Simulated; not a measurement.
System: BaMg₃F₈, space group Cmmm (No. 65) (cell built by us, not taken from a database).

The given structure:
```
CELL_PARAMETERS angstrom
3.88178 -5.56530 0.00000
3.88178 5.56530 0.00000
0.00000 0.00000 3.39857
ATOMIC_POSITIONS crystal
Mg 0.00000 0.50000 0.00000
F 0.40191 0.12733 0.50000
F 0.12733 0.40191 0.50000
Mg 0.50000 0.50000 0.50000
F 0.82638 0.17362 0.00000
F 0.60532 0.39468 0.00000
Ba 0.00000 0.00000 0.50000
F 0.39468 0.60532 0.00000
F 0.17362 0.82638 0.00000
Mg 0.50000 0.00000 0.00000
F 0.87267 0.59809 0.50000
F 0.59809 0.87267 0.50000
```

How it was computed, with an electronic-structure code: Born effective charges by linear response at the zone centre, in units of the proton charge, Cartesian axes of the given cell; DFT, r2SCAN, plane waves, PAW. Level: r2SCAN, no spin polarisation.

periodic directions 3; potentials PAW; wave cutoff 500 eV; k mesh 4×4×6.

Predict the mean Born effective charge of each atom. The cases: Mg 1; F 1; F 2; Mg 2; F 3; F 4; Ba; F 5; F 6; Mg 3; F 7; F 8.

The largest in size is that of Ba, 2.60 e, and the charges add up to 0.00 e. Ba is the most anisotropic: its diagonal components run from 2.27 to 2.97 e.

```csv
atom,mean Born effective charge (e),Born charge xx (e),Born charge zz (e)
Mg 1,2.18,2.141,2.144
F 1,-1.14,-1.170,-1.060
F 2,-1.14,-1.170,-1.060
Mg 2,2.12,2.115,2.154
F 3,-1.18,-1.076,-1.155
F 4,-1.08,-1.066,-1.082
Ba,2.60,2.564,2.270
F 5,-1.08,-1.066,-1.082
F 6,-1.18,-1.076,-1.155
Mg 3,2.18,2.141,2.144
F 7,-1.14,-1.170,-1.060
F 8,-1.14,-1.170,-1.060
```

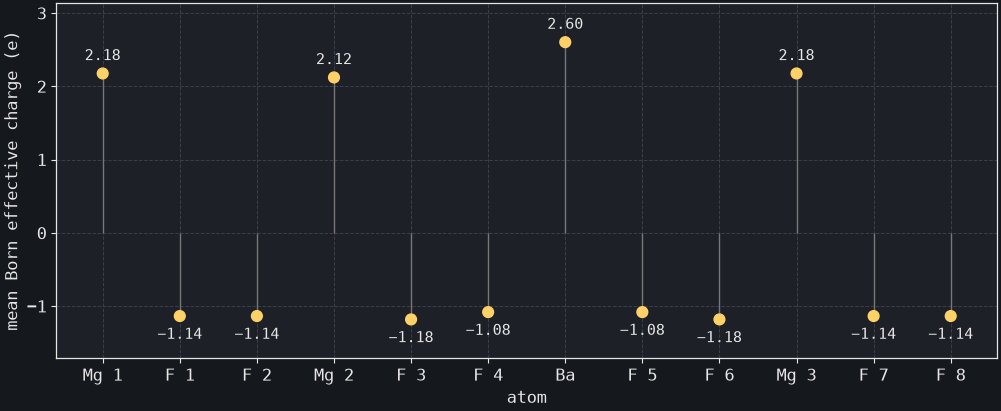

Caveats: empty bands loosely converged; reference bands not vouched for.

Run time: the run behind this (12 atoms in its input) needed 50 s (wall time) on one NVIDIA H100 GPU, with 2 threads of AMD EPYC 7R13 (Zen 3). The host was shared, and the program was a development build.
